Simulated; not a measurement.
# Bands by layer and vacuum level of the (110) face of zinc-blende AlP (30-atom slab)

How far below the vacuum do the levels of the (110) face of zinc-blende AlP (30-atom slab) lie, and where along the normal do they sit?

Main program and level: unnamed code; DFT, PBEsol, plane-wave PAW, scalar-relativistic; PAW set soft_1.

## 1. The structure

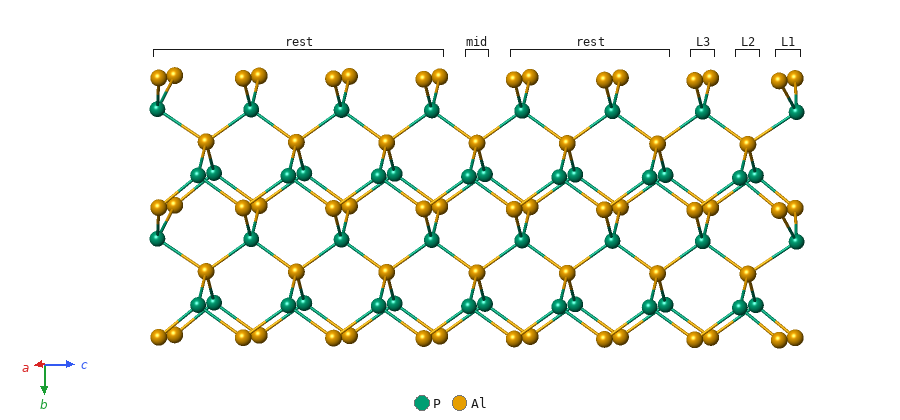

Start, viewed from the side, with the c axis across the page; phosphorus teal, aluminium orange. 1×2×1 cells are drawn. Some periodic images of atoms are drawn too.

The cell holds 30 atoms: 15 P and 15 Al. Its edges and angles: a = 3.863 Å, b = 5.463 Å, c = 41.340 Å, α = 90.0°, β = 90.0°, γ = 90.0°. It derives from AlP. How the cell was made: stoichiometric; both faces alike; atomic planes: 15. Regions: L1, 2 atoms (1 Al and 1 P); L2, 2 atoms (1 Al and 1 P); L3, 2 atoms (1 Al and 1 P); mid, 2 atoms (1 Al and 1 P); rest, 22 atoms (11 Al and 11 P). Vacuum lies along c.

## 2. Relaxation

Levels and vacuum steps follow bond lengths, so the atoms are relaxed first. 10 atoms are held to stand for the bulk.

Input file input.yaml:

```yaml
crystal:
  lattice:
    - [3.8629243456, 0.0, 0.0]
    - [0.0, 5.463, 0.0]
    - [0.0, 0.0, 41.3404704194]
  atoms:
    - { symbol: P, position: [0.5, 0.25, 0.830674399] }
    - { symbol: Al, position: [0.0, 0.0, 0.82099865] }
    - { symbol: Al, position: [0.5, 0.5, 0.780325137] }
    - { symbol: P, position: [1.0, 0.75, 0.780325137] }
    - { symbol: Al, position: [0.0, 0.0, 0.733604281] }
    - { symbol: P, position: [0.5, 0.25, 0.733604281] }
    - { symbol: Al, position: [0.5, 0.5, 0.686883425] }
    - { symbol: P, position: [1.0, 0.75, 0.686883425] }
    - { symbol: Al, position: [0.0, 0.0, 0.640162569] }
    - { symbol: P, position: [0.5, 0.25, 0.640162569] }
    - { symbol: Al, position: [0.5, 0.5, 0.593441712] }
    - { symbol: P, position: [1.0, 0.75, 0.593441712] }
    - { symbol: Al, position: [0.0, 0.0, 0.546720856] }
    - { symbol: P, position: [0.5, 0.25, 0.546720856] }
    - { symbol: Al, position: [0.5, 0.5, 0.5] }
    - { symbol: P, position: [1.0, 0.75, 0.5] }
    - { symbol: Al, position: [0.0, 0.0, 0.453279144] }
    - { symbol: P, position: [0.5, 0.25, 0.453279144] }
    - { symbol: Al, position: [0.5, 0.5, 0.406558288] }
    - { symbol: P, position: [1.0, 0.75, 0.406558288] }
    - { symbol: Al, position: [0.0, 0.0, 0.359837431] }
    - { symbol: P, position: [0.5, 0.25, 0.359837431] }
    - { symbol: Al, position: [0.5, 0.5, 0.313116575] }
    - { symbol: P, position: [1.0, 0.75, 0.313116575] }
    - { symbol: Al, position: [0.0, 0.0, 0.266395719] }
    - { symbol: P, position: [0.5, 0.25, 0.266395719] }
    - { symbol: Al, position: [0.5, 0.5, 0.219674863] }
    - { symbol: P, position: [1.0, 0.75, 0.219674863] }
    - { symbol: Al, position: [0.0, 0.0, 0.17900135] }
    - { symbol: P, position: [0.5, 0.25, 0.169325601] }
kpoints:
  mp_grid: { grid: [6, 4, 1] }
scf:
  occupations: { method: fermi_dirac, width: 0.02 }
  n_extra_bands: 22
hamiltonian:
  xc: pbesol
  pseudopotentials: { kind: paw, paw: { folder: soft_1 }, xc_functional: pbe }
output:
  forces: true
  write_potential: true
  volumetric_format: []
relax:
  f_tol: 0.03
  max_steps: 45
  constraints: [{ sites: [10, 11, 12, 13, 14, 15, 16, 17, 18, 19] }]
```

The run is started by

```
$ dft run input.yaml --threads 4 --pin off --max-ram 11264MiB --backend cpu --events-out ev --progress --plain --runs-dir out
```

Numbers of over 12 decimals in the logs are rounded to 6 here.

What it wrote:

```text
scf.n_extra_bands = 22 over 60 filled bands (N_el = 120.0): the run solves 82 bands
Engine: dft, x86_64-unknown-linux-gnu
Pseudopotentials: kind: paw
Pseudopotential: P, paw, valence charge 5, recommended cutoff 420 eV (normal), soft_1/P.paw
Pseudopotential: Al, paw, valence charge 3, recommended cutoff 420 eV (normal), soft_1/Al.paw
Functional definition: PBEsol
  exchange = pbesol_x
  correlation = pbesol_c
Crystal: 30 atoms, lattice volume = 872.414 Å³
Basis set: ecut = 420 eV, 17101 PW (Γ), exchange–correlation on 54×80×576 points (8 copies of the dense FFT grid, shifted against one another)
Bands: 82, of which v1, the nominal top of the filled ones, is band 60 counted from 1 (59 counted from 0)
Symmetry: 4 space group operations
Space group: Pmm2 (ITA 25), of the structure as read, at distance tolerance 9.6e-5 Å
k-points: 12 of 24 (time reversal used)
Non-local potential: P, projectors of the file, l = 0: 2, l = 1: 2, l = 2: 1
Non-local potential: Al, projectors of the file, l = 0: 2, l = 1: 2, l = 2: 1
PAW form: soft (Blöchl's): semilocal exchange-correlation on the pseudo side does not see the compensation charge
PAW frozen core: P, regenerated for the run's functional, and the local potential with it (the file was generated under x = pbe(κ = 0.804, μ = 0.219515), c = pbe(β = 0.066725))
PAW frozen core: Al, regenerated for the run's functional, and the local potential with it (the file was generated under x = pbe(κ = 0.804, μ = 0.219515), c = pbe(β = 0.066725))
PAW one-centre angular grid: P, 110 points (default); XC on 64 Gauss nodes
PAW one-centre angular grid: Al, 110 points (default); XC on 64 Gauss nodes
Initial density: superposition of atomic densities (neutral atoms: chi_scale 0, normalization atom)
Initial wavefunctions: pseudopotential atomic-orbital guess
Functional: x = pbesol(κ = 0.804, μ = 0.123457), c = pbesol(β = 0.046)
SCF iter   1: F=—  HF=-18989.075134 eV  |F-HF|=—  |Δ(HF+E_count)|=         —  Δρ=3.97e-2  dr2=2.07e1  ethr=3.10e-3  ⟨swp⟩=10.2  Hψ=5951  notcnv=0  defer=25
preconditioner: auto → Resta (q_TF=auto, 1.960 Å⁻¹)  ε∞=3.8  [insulator: Δε(μ)=1.950 eV  Ē_g=8.251 eV  σ=0.020 eV  W_gap=1.00  n_scr=96 (ndim 8)  ℏωp=13.8 eV  f_vac=0.253  D(μ)=0.00/eV (n_scr^D=0)  ε∞_Penn≈3.8  vacuum switching on, ρ_ref=4.9e-3 e/Å³]
SCF iter   2: F=—  HF=-18983.434508 eV  |F-HF|=—  |Δ(HF+E_count)|=    5.64e0  Δρ=1.94e-2  dr2=3.93e0  ethr=3.10e-3  ⟨swp⟩=3.0  Hψ=2041  notcnv=0  defer=190
SCF iter   3: F=—  HF=-18982.341400 eV  |F-HF|=—  |Δ(HF+E_count)|=    1.09e0  Δρ=4.01e-3  dr2=2.37e-1  ethr=3.10e-3  ⟨swp⟩=3.8  Hψ=1534  notcnv=0  defer=190
SCF iter   4: F=—  HF=-18982.342069 eV  |F-HF|=—  |Δ(HF+E_count)|=   6.69e-4  Δρ=1.28e-3  dr2=1.11e-1  ethr=1.97e-4  ⟨swp⟩=4.2  Hψ=1689  notcnv=0  defer=189
SCF iter   5: F=—  HF=-18982.333845 eV  |F-HF|=—  |Δ(HF+E_count)|=   8.22e-3  Δρ=4.94e-4  dr2=3.52e-3  ethr=9.22e-5  ⟨swp⟩=4.0  Hψ=1248  notcnv=0  defer=189
SCF iter   6: F=—  HF=-18982.336130 eV  |F-HF|=—  |Δ(HF+E_count)|=   2.28e-3  Δρ=1.77e-4  dr2=1.21e-3  ethr=2.93e-6  ⟨swp⟩=2.2  Hψ=1962  notcnv=0  defer=191
SCF iter   7: F=—  HF=-18982.336307 eV  |F-HF|=—  |Δ(HF+E_count)|=   1.77e-4  Δρ=4.78e-5  dr2=8.92e-5  ethr=1.01e-6  ⟨swp⟩=2.1  Hψ=1150  notcnv=0  defer=191
SCF iter   8: F=-18982.336328 eV  HF=-18982.336332 eV  |F-HF|=3.82e-6  |Δ(HF+E_count)|=   2.46e-5  Δρ=1.82e-5  dr2=1.29e-5  ethr=1.87e-8  ⟨swp⟩=14.0  Hψ=10137  notcnv=0
SCF 1 converged in 8 iterations: F = -18982.336328 eV  dr2 = 1.29e-5
  greatest PAW one-centre occupation: 0.788 electrons in one spin orbital (limit 2), on the P atom at site 0 (counted from 0), in its partial waves of l = 0
relax step   1: F+E_penalty+E_count = -18982.33632770 eV  Δ(F+E_penalty+E_count) = +0.000e0 eV  max|allowed force component| = 2.864e0 eV/Å  Δτ_max = 0.0000 Å  (8 SCF iters, dr2 threshold 2.25e-5 eV, accepted)
Initial density: handed on by an earlier stage of this run
Initial wavefunctions: those handed on with the density
iter 1 solved again at ethr=1.60e-4 eV; its pass at ethr=3.10e-3 eV (dr2=1.92e-1 eV) is discarded
SCF iter   1: F=—  HF=-18983.247094 eV  |F-HF|=—  |Δ(HF+E_count)|=         —  Δρ=3.39e-3  dr2=2.05e-1  ethr=1.60e-4  ⟨swp⟩=2.3  Hψ=3861  notcnv=0  defer=183
preconditioner: auto → Resta (q_TF=auto, 1.960 Å⁻¹)  ε∞=4.1  [insulator: Δε(μ)=1.297 eV  Ē_g=7.872 eV  σ=0.020 eV  W_gap=1.00  n_scr=96 (ndim 8)  ℏωp=13.8 eV  f_vac=0.266  D(μ)=0.00/eV (n_scr^D=0)  ε∞_Penn≈4.1  vacuum switching on, ρ_ref=4.5e-3 e/Å³]
SCF iter   2: F=—  HF=-18983.220087 eV  |F-HF|=—  |Δ(HF+E_count)|=   2.70e-2  Δρ=1.73e-3  dr2=3.77e-2  ethr=1.60e-4  ⟨swp⟩=3.5  Hψ=1373  notcnv=0  defer=183
SCF iter   3: F=—  HF=-18983.222669 eV  |F-HF|=—  |Δ(HF+E_count)|=   2.58e-3  Δρ=5.66e-4  dr2=9.37e-3  ethr=3.14e-5  ⟨swp⟩=2.8  Hψ=1710  notcnv=0  defer=183
SCF iter   4: F=—  HF=-18983.223460 eV  |F-HF|=—  |Δ(HF+E_count)|=   7.90e-4  Δρ=2.33e-4  dr2=1.85e-3  ethr=7.81e-6  ⟨swp⟩=3.1  Hψ=1391  notcnv=0  defer=182
SCF iter   5: F=—  HF=-18983.223701 eV  |F-HF|=—  |Δ(HF+E_count)|=   2.41e-4  Δρ=5.87e-5  dr2=7.94e-5  ethr=1.54e-6  ⟨swp⟩=2.0  Hψ=1334  notcnv=0  defer=182
SCF iter   6: F=-18983.223761 eV  HF=-18983.223767 eV  |F-HF|=6.04e-6  |Δ(HF+E_count)|=   6.62e-5  Δρ=2.19e-5  dr2=1.93e-5  ethr=6.62e-8  ⟨swp⟩=14.3  Hψ=10360  notcnv=0
SCF 2 converged in 6 iterations: F = -18983.223761 eV  dr2 = 1.93e-5
  greatest PAW one-centre occupation: 0.790 electrons in one spin orbital (limit 2), on the P atom at site 29 (counted from 0), in its partial waves of l = 0
relax step   2: F+E_penalty+E_count = -18983.22376097 eV  Δ(F+E_penalty+E_count) = -8.874e-1 eV  max|allowed force component| = 8.872e-1 eV/Å  Δτ_max = 0.1926 Å  (6 SCF iters, dr2 threshold 1.00e-4 eV, accepted)
SCF iter   1: F=—  HF=-18983.397014 eV  |F-HF|=—  |Δ(HF+E_count)|=         —  Δρ=3.04e-3  dr2=1.26e-1  ethr=1.42e-3  ⟨swp⟩=4.2  Hψ=2505  notcnv=0  defer=181
preconditioner: auto → Resta (q_TF=auto, 1.960 Å⁻¹)  ε∞=4.1  [insulator: Δε(μ)=1.139 eV  Ē_g=7.884 eV  σ=0.020 eV  W_gap=1.00  n_scr=96 (ndim 8)  ℏωp=13.8 eV  f_vac=0.269  D(μ)=0.00/eV (n_scr^D=0)  ε∞_Penn≈4.1  vacuum switching on, ρ_ref=4.5e-3 e/Å³]
SCF iter   2: F=—  HF=-18983.381863 eV  |F-HF|=—  |Δ(HF+E_count)|=   1.52e-2  Δρ=1.59e-3  dr2=2.74e-2  ethr=1.05e-4  ⟨swp⟩=3.2  Hψ=1597  notcnv=0  defer=189
SCF iter   3: F=—  HF=-18983.386429 eV  |F-HF|=—  |Δ(HF+E_count)|=   4.57e-3  Δρ=3.69e-4  dr2=2.65e-3  ethr=2.29e-5  ⟨swp⟩=3.0  Hψ=1477  notcnv=0  defer=189
SCF iter   4: F=—  HF=-18983.387537 eV  |F-HF|=—  |Δ(HF+E_count)|=   1.11e-3  Δρ=1.43e-4  dr2=1.12e-3  ethr=2.21e-6  ⟨swp⟩=2.0  Hψ=1538  notcnv=0  defer=189
SCF iter   5: F=—  HF=-18983.387512 eV  |F-HF|=—  |Δ(HF+E_count)|=   2.42e-5  Δρ=5.13e-5  dr2=9.93e-5  ethr=9.30e-7  ⟨swp⟩=2.1  Hψ=1125  notcnv=0  defer=189
SCF iter   6: F=-18983.387542 eV  HF=-18983.387540 eV  |F-HF|=1.87e-6  |Δ(HF+E_count)|=   2.77e-5  Δρ=2.22e-5  dr2=1.30e-5  ethr=4.10e-8  ⟨swp⟩=14.0  Hψ=10277  notcnv=0
SCF 3 converged in 6 iterations: F = -18983.387542 eV  dr2 = 1.30e-5
  greatest PAW one-centre occupation: 0.792 electrons in one spin orbital (limit 2), on the P atom at site 29 (counted from 0), in its partial waves of l = 0
relax step   3: F+E_penalty+E_count = -18983.38754207 eV  Δ(F+E_penalty+E_count) = -1.638e-1 eV  max|allowed force component| = 1.417e-1 eV/Å  Δτ_max = 0.1913 Å  (6 SCF iters, dr2 threshold 4.92e-5 eV, accepted)
SCF iter   1: F=—  HF=-18983.402223 eV  |F-HF|=—  |Δ(HF+E_count)|=         —  Δρ=1.85e-3  dr2=2.76e-2  ethr=2.67e-4  ⟨swp⟩=4.5  Hψ=2368  notcnv=0  defer=181
preconditioner: auto → Resta (q_TF=auto, 1.960 Å⁻¹)  ε∞=4.1  [insulator: Δε(μ)=1.096 eV  Ē_g=7.880 eV  σ=0.020 eV  W_gap=1.00  n_scr=96 (ndim 8)  ℏωp=13.8 eV  f_vac=0.267  D(μ)=0.00/eV (n_scr^D=0)  ε∞_Penn≈4.1  vacuum switching on, ρ_ref=4.5e-3 e/Å³]
SCF iter   2: F=—  HF=-18983.397643 eV  |F-HF|=—  |Δ(HF+E_count)|=   4.58e-3  Δρ=1.02e-3  dr2=8.00e-3  ethr=2.30e-5  ⟨swp⟩=1.8  Hψ=1328  notcnv=0  defer=181
SCF iter   3: F=—  HF=-18983.396338 eV  |F-HF|=—  |Δ(HF+E_count)|=   1.30e-3  Δρ=1.15e-4  dr2=4.10e-4  ethr=6.66e-6  ⟨swp⟩=2.4  Hψ=1438  notcnv=0  defer=181
SCF iter   4: F=—  HF=-18983.396188 eV  |F-HF|=—  |Δ(HF+E_count)|=   1.50e-4  Δρ=4.86e-5  dr2=6.51e-5  ethr=3.41e-7  ⟨swp⟩=2.1  Hψ=1391  notcnv=0  defer=181
SCF iter   5: F=—  HF=-18983.396193 eV  |F-HF|=—  |Δ(HF+E_count)|=   5.09e-6  Δρ=1.87e-5  dr2=1.17e-5  ethr=5.42e-8  ⟨swp⟩=2.1  Hψ=1389  notcnv=0  defer=181
SCF iter   6: F=—  HF=-18983.396194 eV  |F-HF|=—  |Δ(HF+E_count)|=   5.56e-7  Δρ=8.75e-6  dr2=1.56e-6  ethr=9.77e-9  ⟨swp⟩=2.0  Hψ=1357  notcnv=0  defer=181
SCF iter   7: F=-18983.396194 eV  HF=-18983.396194 eV  |F-HF|=1.53e-7  |Δ(HF+E_count)|=   4.13e-7  Δρ=3.05e-6  dr2=4.06e-7  ethr=1.05e-9  ⟨swp⟩=12.6  Hψ=8124  notcnv=0
SCF 4 converged in 7 iterations: F = -18983.396194 eV  dr2 = 4.06e-7
relax step   4: F+E_penalty+E_count = -18983.39619416 eV  Δ(F+E_penalty+E_count) = -8.652e-3 eV  max|allowed force component| = 5.005e-2 eV/Å  Δτ_max = 0.0549 Å  (7 SCF iters, dr2 threshold 1.25e-6 eV, accepted)
SCF iter   1: F=—  HF=-18983.397853 eV  |F-HF|=—  |Δ(HF+E_count)|=         —  Δρ=6.41e-4  dr2=3.69e-3  ethr=3.09e-5  ⟨swp⟩=4.8  Hψ=2357  notcnv=0  defer=184
preconditioner: auto → Resta (q_TF=auto, 1.960 Å⁻¹)  ε∞=4.1  [insulator: Δε(μ)=1.092 eV  Ē_g=7.876 eV  σ=0.020 eV  W_gap=1.00  n_scr=96 (ndim 8)  ℏωp=13.8 eV  f_vac=0.267  D(μ)=0.00/eV (n_scr^D=0)  ε∞_Penn≈4.1  vacuum switching on, ρ_ref=4.5e-3 e/Å³]
SCF iter   2: F=—  HF=-18983.397313 eV  |F-HF|=—  |Δ(HF+E_count)|=   5.41e-4  Δρ=3.54e-4  dr2=9.26e-4  ethr=3.08e-6  ⟨swp⟩=1.8  Hψ=1392  notcnv=0  defer=184
SCF iter   3: F=—  HF=-18983.397198 eV  |F-HF|=—  |Δ(HF+E_count)|=   1.15e-4  Δρ=5.74e-5  dr2=2.13e-4  ethr=7.72e-7  ⟨swp⟩=2.7  Hψ=1471  notcnv=0  defer=184
SCF iter   4: F=—  HF=-18983.397175 eV  |F-HF|=—  |Δ(HF+E_count)|=   2.27e-5  Δρ=2.11e-5  dr2=1.04e-5  ethr=1.77e-7  ⟨swp⟩=2.0  Hψ=1082  notcnv=0  defer=184
SCF iter   5: F=—  HF=-18983.397068 eV  |F-HF|=—  |Δ(HF+E_count)|=   1.07e-4  Δρ=6.72e-6  dr2=1.07e-6  ethr=8.66e-9  ⟨swp⟩=2.2  Hψ=1394  notcnv=0  defer=184
SCF iter   6: F=—  HF=-18983.397068 eV  |F-HF|=—  |Δ(HF+E_count)|=   2.85e-7  Δρ=2.30e-6  dr2=1.46e-7  ethr=8.92e-10  ⟨swp⟩=2.1  Hψ=1419  notcnv=0  defer=184
SCF iter   7: F=-18983.397068 eV  HF=-18983.397068 eV  |F-HF|=1.37e-8  |Δ(HF+E_count)|=   6.47e-8  Δρ=1.06e-6  dr2=4.21e-8  ethr=8.33e-11  ⟨swp⟩=11.2  Hψ=7305  notcnv=0
SCF 5 converged in 7 iterations: F = -18983.397068 eV  dr2 = 4.21e-8
relax step   5: F+E_penalty+E_count = -18983.39706805 eV  Δ(F+E_penalty+E_count) = -8.739e-4 eV  max|allowed force component| = 2.712e-2 eV/Å  Δτ_max = 0.0208 Å  (7 SCF iters, accepted)
NSCF: frozen V_eff on 12 k-points
the band table was solved once a step of the walk had ended and its energy, with any forces and stress, was formed, with the checks that follow a solve (7392 applications of the Hamiltonian). They found nothing against the state; the energy, forces and stress were not computed again (output.eigenvalues in the input reference)
WARN: The output density's exchange-correlation potential varies sharply where the density is thin. Do not read a vacuum level from v_tot or v_xc, or from such a field of the output density. On a cell that repeats whose density bears no net charge and no dipole along the vacuum's axis use v_es (v_loc + v_h of the components); under efield.dipole_correction with no amplitude use v_es + v_field, which holds any externa [...]
SCF converged after 7 iterations
Free energy (F): -18983.397068 eV
Harris-Foulkes:  -18983.397068 eV  (|F-HF|=1.37e-8)
Internal energy: -18983.397068 eV  (E = F + TS)
E sigma→0 (E₀):  -18983.397068 eV
Fermi energy:    2.325279 eV
--- Per-component energies (eV) ---
  E_band       = -311.746917
  E_kinetic    = 1370.475967
  E_local      = -39207.573297  (includes V_loc(G=0)·N_el)
  E_nonlocal   = 642.497496
  E_hartree    = 19202.100041
  E_xc         = -1641.422457
  E_vxc        = -1353.070809  (∫ρ·V_xc dr)
  E_paw        = -15001.002438  (= ΣΔE_a)
  E_vpaw       = -168.284381  (= ΣTr[D̂ρ^β])
  E_aug_tail   = -0.000038  (compensation charges beyond the density's cutoff)
  E_ewald      = 15650.549131
  E_core_change = 0.978528  (= ΣΔE_core)
  E_smearing   = -0.000000  (= −TS)
  E_closure    = -0.000000  (closes the sum)
  Σ components = -18983.397068   (vs F -18983.397068, Δ=0.00e0)
--- Forces (eV/Å), atoms counted from 1 ---
  atom   1  P      0.00000000     0.00943618     0.00090292
  atom   2  Al    -0.00000000    -0.00528551    -0.00782750
  atom   3  Al     0.00000000    -0.00622208    -0.02711839
  atom   4  P      0.00000000     0.00092056     0.01673549
  atom   5  Al    -0.00000000    -0.00539851    -0.00359184
  atom   6  P     -0.00000000     0.00398768     0.02608470
  atom   7  Al     0.00000000     0.01071647    -0.01764505
  atom   8  P      0.00000000    -0.00486240     0.01031140
  atom   9  Al    -0.00000000    -0.00243664     0.00217606
  atom  10  P      0.00000000    -0.00230326     0.00406986
  atom  11  Al    -0.00000000    -0.00121479     0.03607727
  atom  12  P      0.00000000     0.00741917    -0.00312709
  atom  13  Al    -0.00000000    -0.00454449     0.00237529
  atom  14  P      0.00000000    -0.00355109     0.00461881
  atom  15  Al    -0.00000000     0.00662157    -0.00000000
  atom  16  P      0.00000000    -0.00006454     0.00000000
  atom  17  Al    -0.00000000    -0.00454449    -0.00237529
  atom  18  P      0.00000000    -0.00355109    -0.00461881
  atom  19  Al     0.00000000    -0.00121479    -0.03607727
  atom  20  P      0.00000000     0.00741917     0.00312709
  atom  21  Al    -0.00000000    -0.00243664    -0.00217606
  atom  22  P      0.00000000    -0.00230326    -0.00406986
  atom  23  Al    -0.00000000     0.01071647     0.01764505
  atom  24  P      0.00000000    -0.00486240    -0.01031140
  atom  25  Al    -0.00000000    -0.00539851     0.00359184
  atom  26  P      0.00000000     0.00398768    -0.02608470
  atom  27  Al    -0.00000000    -0.00622208     0.02711839
  atom  28  P      0.00000000     0.00092056    -0.01673549
  atom  29  Al    -0.00000000    -0.00528551     0.00782750
  atom  30  P      0.00000000     0.00943618    -0.00090292
  max |Σ_I F_I| component: 1.20e-4 eV/Å
--- Band table (eV; the first three rows and the last of 12) ---
  k-point 0: bands = [... 56 lower, 1.7231, 1.7358, 1.7703, 1.7812, 3.3018, 3.4777, 3.6899, 3.9588, ... 18 higher]
  k-point 1: bands = [... 56 lower, 1.3631, 1.4038, 1.5439, 1.5493, 3.6728, 3.8301, 4.0451, 4.3093, ... 18 higher]
  k-point 2: bands = [... 56 lower, 1.0535, 1.0604, 1.3792, 1.3826, 4.2496, 4.2796, 4.5566, 4.6166, ... 18 higher]
  k-point 11: bands = [... 56 lower, 0.9956, 1.0004, 1.4094, 1.4382, 3.9974, 4.0367, 4.6368, 4.8288, ... 18 higher]
--- Relaxed structure (5 steps of the walk, 5 accepted, 0 SCFs on fresh bases) ---
  F+E_penalty+E_count = -18983.39706805 eV   max|allowed force component| = 2.712e-2 eV/Å
  atoms:
    - { symbol: P, position: [0.5, 0.274855, 0.832185] }
    - { symbol: Al, position: [2.7525499989417312e-18, 0.072758, 0.816365] }
    - { symbol: Al, position: [0.5, 0.494964, 0.783046] }
    - { symbol: P, position: [1.0, 0.745621, 0.780178] }
    - { symbol: Al, position: [1.9206132698362314e-19, -0.000189492, 0.733281] }
    - { symbol: P, position: [0.5, 0.252500, 0.734620] }
    - { symbol: Al, position: [0.5, 0.498644, 0.687483] }
    - { symbol: P, position: [1.0, 0.749339, 0.686756] }
    - { symbol: Al, position: [0, 0.000583929, 0.640129] }
    - { symbol: P, position: [0.5, 0.250841, 0.640372] }
    - { symbol: Al, position: [0.5, 0.5, 0.593441712] }
    - { symbol: P, position: [1.0, 0.75, 0.593441712] }
    - { symbol: Al, position: [0.0, 0.0, 0.546721] }
    - { symbol: P, position: [0.5, 0.25, 0.546721] }
    - { symbol: Al, position: [0.5, 0.5, 0.500000] }
    - { symbol: P, position: [1.0, 0.75, 0.500000] }
    - { symbol: Al, position: [0.0, 0.0, 0.453279] }
    - { symbol: P, position: [0.5, 0.25, 0.453279] }
    - { symbol: Al, position: [0.5, 0.5, 0.406558] }
    - { symbol: P, position: [1.0, 0.75, 0.406558] }
    - { symbol: Al, position: [0, 0.000583929, 0.359871] }
    - { symbol: P, position: [0.5, 0.250841, 0.359628] }
    - { symbol: Al, position: [0.5, 0.498644, 0.312517] }
    - { symbol: P, position: [1.0, 0.749339, 0.313244] }
    - { symbol: Al, position: [-1.920613269836174e-19, -0.000189492, 0.266719] }
    - { symbol: P, position: [0.5, 0.252500, 0.265380] }
    - { symbol: Al, position: [0.5, 0.494964, 0.216954] }
    - { symbol: P, position: [1.0, 0.745621, 0.219822] }
    - { symbol: Al, position: [-2.7525499989417362e-18, 0.072758, 0.183635] }
    - { symbol: P, position: [0.5, 0.274855, 0.167815] }
```

Run time: 3 min. Hardware: 4 threads of Intel Xeon at 2.50GHz (Skylake/Cascade Lake), shared host; peak memory 1.8 GiB; 11 min of CPU time.

[end of part 1 of 3]

[Logs are printed without paths, hosts, clocks, repeated set-up lines and the standing remarks that a program may print on its own settings, such as how far it seeks lower states.]

[Hosts, paths, dates, database ids (printed as entryN), source tags and the programs' standing remarks are cut or masked in the printed files.]

[Maps of the electrostatic potential energy from the program leave out the sawtooth potential of an applied field or a dipole correction, so their vacuum need not be flat; work functions include it.]
